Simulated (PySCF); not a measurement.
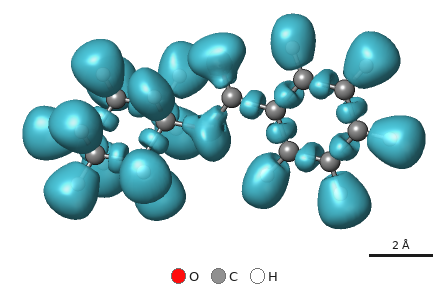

C13H16O2 (SMILES O=C(OC1CCCCC1)c1ccccc1). Isosurface of the electron localisation function at 0.75 (cyan), seen at a tilt. Only the valence region is drawn (cores and ρ < 0.01 e/Å³ removed).

Geometry: GFN2-xTB.

Theory: KT2/6-31G*, SCF density, gas phase, non-relativistic (PySCF 2.14.0).

Input

```
{"job": {"xc": "KT2", "basis": "6-31G*", "kind": "nmr", "pop": true}, "charge": 0, "multiplicity": 1}
O      0.673682     1.909071    -0.758213
C      1.037123     0.890365    -0.219100
O      0.202971    -0.004929     0.318497
C     -1.201113     0.271074     0.232010
C     -1.753150    -0.210647    -1.109136
C     -3.261885     0.005244    -1.165709
C     -3.950700    -0.712931    -0.009302
C     -3.395808    -0.223921     1.325127
C     -1.887497    -0.444033     1.390524
C      2.461177     0.496057    -0.073371
C      2.840248    -0.669109     0.587341
C      4.179960    -0.993335     0.693967
C      5.144622    -0.162885     0.145187
C      4.770858     0.998271    -0.512756
C      3.433710     1.328358    -0.621999
H     -1.340987     1.357145     0.313065
H     -1.260500     0.334679    -1.916192
H     -1.521538    -1.272538    -1.221377
H     -3.474865     1.074731    -1.107624
H     -3.647226    -0.362965    -2.118146
H     -5.027053    -0.536120    -0.050503
H     -3.783587    -1.788583    -0.098745
H     -3.611650     0.840750     1.438925
H     -3.878037    -0.753940     2.148480
H     -1.486947    -0.073651     2.335897
H     -1.662374    -1.510264     1.322993
H      2.082932    -1.309220     1.011974
H      4.475458    -1.897040     1.206531
H      6.189887    -0.421556     0.231109
H      5.523470     1.644219    -0.939863
H      3.116796     2.227191    -1.129010
```

Launched as:

```sh
OMP_NUM_THREADS=1 python ens_run.py task.json out
```

Q: What do the ELF domains correspond to?

A: At this value the surface marks out 13 regions between bonded C–C atoms (shared pairs), 16 regions around hydrogen nuclei and two regions on O in which the atom's valence shell and bonds are merged.

Values along some short contacts:
C–O (1.21 Å): the ELF peaks at about 0.85 between the atoms; a short, multiple covalent bond. C–C (1.38 Å): the ELF peaks at about 0.95 between the atoms; a covalent bond.

Cost: the KT2/6-31G* NMR shielding run behind this (31 atoms in its input) took 1.9 min of wall time on one thread of Arm Neoverse V2, with a peak memory of 0.98 GiB. The host was shared with other jobs, which can slow a run.
